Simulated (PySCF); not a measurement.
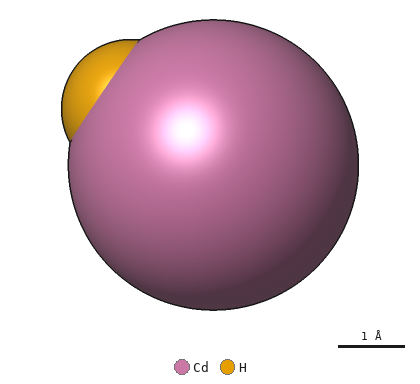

A diatomic species, drawn at its CCSD(T)/STO-3G bond length. Charge +1, singlet. Program: PySCF 2.14.0; non-relativistic.

Give the equilibrium distance, the harmonic wavenumber and the dissociation energy to ground-configuration atoms with CCSD(T)/STO-3G; CCSD/STO-3G; MP2/STO-3G; SCS-MP2/STO-3G.

The species is CdH(+).

| level | r_e (Å) | ω_e (cm⁻¹) | D_e (eV) |
| --- | --- | --- | --- |
| CCSD(T)/STO-3G | 1.531 | 2024 | 3.06 |
| CCSD/STO-3G | 1.532 | 2022 | 3.05 |
| MP2/STO-3G | 1.526 | 2119 | 2.81 |
| SCS-MP2/STO-3G | 1.526 | 2101 | 2.89 |
